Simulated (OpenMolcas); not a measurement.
**Property calculation of AlCl2**

AlCl2, multiplicity 2, SMILES [Cl][Al][Cl], computed with B97-2/6-311++G**, UKS (OpenMolcas 26.06).

The run did not end well. The geometry comes from this level: PBE0-D4/def2-TZVP.

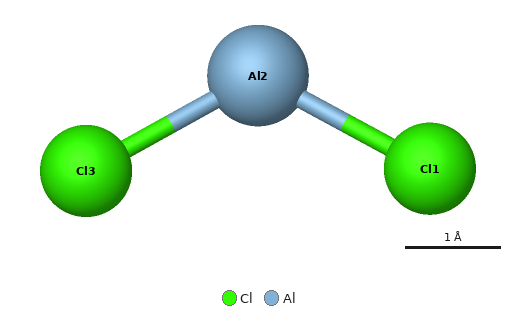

*The structure (ball-and-stick view, seen at a tilt; atoms are numbered from 1 in the order of the input). Sticks mark near contacts.*

Bond lengths as drawn: Al–Cl 2.10 Å.

The input
```
>>> EXPORT MOLCAS_PRINT=2
&GATEWAY
BasLib = $CurrDir
Coord
3
angstrom
Cl       1.374800       0.868300       0.838700
Al      -0.432100       0.520700      -0.177200
Cl      -0.953600      -1.453800      -0.674700
Basis = 6-311ppGss
Group = NoSym
&SCF
UHF
Spin = 2
KSDFT = HYB_GGA_XC_B97_2
PrOrbitals = 1 1
```

Run on 1 thread of Arm Neoverse V2, 24 GiB of memory available, shared host.

Launched with:
```bash
export MOLCAS_MEM=1860
pymolcas job.input > job.log
```

The program's output
```
--- Start Module: gateway ---

                                              &GATEWAY

                       available to each process: 1.9 GB of memory, 1 thread

 Basis Set     1 Label: CL.6-311PPGSS
 Basis set is read from library:.
 basistype.tbl is not found

 Basis Set     2 Label: AL.6-311PPGSS
 Basis set is read from library:.
 basistype.tbl is not found

 Basis Set     3 Label: CL.6-311PPGSS
 Basis set is read from library:.
 basistype.tbl is not found

++    Symmetry information:
      ---------------------

                    Character Table for C1

                             E
                    a        1  x, y, xy, Rz, z, xz, Ry, yz, Rx, I
--

++    Basis set information:
      ----------------------

      Basis set label: CL.6-311PPGSS.........

      Electronic valence basis set:
      ------------------
      Associated Effective Charge  17.000000 au
      Associated Actual Charge     17.000000 au
      Nuclear Model: Point charge

      Shell  nPrim  nBasis  Cartesian Spherical Contaminant
         s      13       7        X
         p      10       6        X
         d       1       1                 X

      Basis set label: AL.6-311PPGSS.........

      Electronic valence basis set:
      ------------------
      Associated Effective Charge  13.000000 au
      Associated Actual Charge     13.000000 au
      Nuclear Model: Point charge

      Shell  nPrim  nBasis  Cartesian Spherical Contaminant
         s      13       7        X
         p      10       6        X
         d       1       1                 X

      Basis set label: CL.6-311PPGSS.........

      Electronic valence basis set:
      ------------------
      Associated Effective Charge  17.000000 au
      Associated Actual Charge     17.000000 au
      Nuclear Model: Point charge

      Shell  nPrim  nBasis  Cartesian Spherical Contaminant
         s      13       7        X
         p      10       6        X
         d       1       1                 X
--

++    Molecular structure info:
      -------------------------

                    ************************************************
                    **** Cartesian Coordinates / bohr, angstrom ****
                    ************************************************

     Center  Label                x              y              z                     x              y              z
        1      CL1              2.597995       1.640849       1.584913              1.374800       0.868300       0.838700
        2      AL2             -0.816551       0.983980      -0.334859             -0.432100       0.520700      -0.177200
        3      CL3             -1.802043      -2.747284      -1.274998             -0.953600      -1.453800      -0.674700

                    ***************************************
                    *    InterNuclear Distances / bohr    *
                    ***************************************

               1 CL1           2 AL2           3 CL3
    1 CL1      0.000000
    2 AL2      3.971918        0.000000
    3 CL3      6.840698        3.972076        0.000000

                    *******************************************
                    *    InterNuclear Distances / angstrom    *
                    *******************************************

               1 CL1           2 AL2           3 CL3
    1 CL1      0.000000
    2 AL2      2.101848        0.000000
    3 CL3      3.619941        2.101932        0.000000
--

            Nuclear Potential Energy            153.52619479 au

--- Stop Module: gateway /rc=_RC_ALL_IS_WELL_ ---

--- Start Module: scf ---

                                                &SCF

                       available to each process: 1.9 GB of memory, 1 thread

 ###############################################################################
 ###    Location: get_iScalar                                                ###
 ###    Data not defined: FMM                                                ###
 ###############################################################################

--- Stop Module: scf /rc=-6 ---

.########################.
.# Non-zero return code #.
.########################.

    Timing: Wall=0.24 User=0.18 System=0.05
```

Outcome

```csv
quantity,value
outcome,ended with an error
peak memory,0.23 GiB
```

Some settings of this run were drawn to be unusual or wrong (noseward set to true (from default)). The run ended with an error.

The OpenMolcas run behind this (3 atoms in its input) lasted 0.42 s of wall time on one thread of Arm Neoverse V2. The machine was shared, so the time is rough.
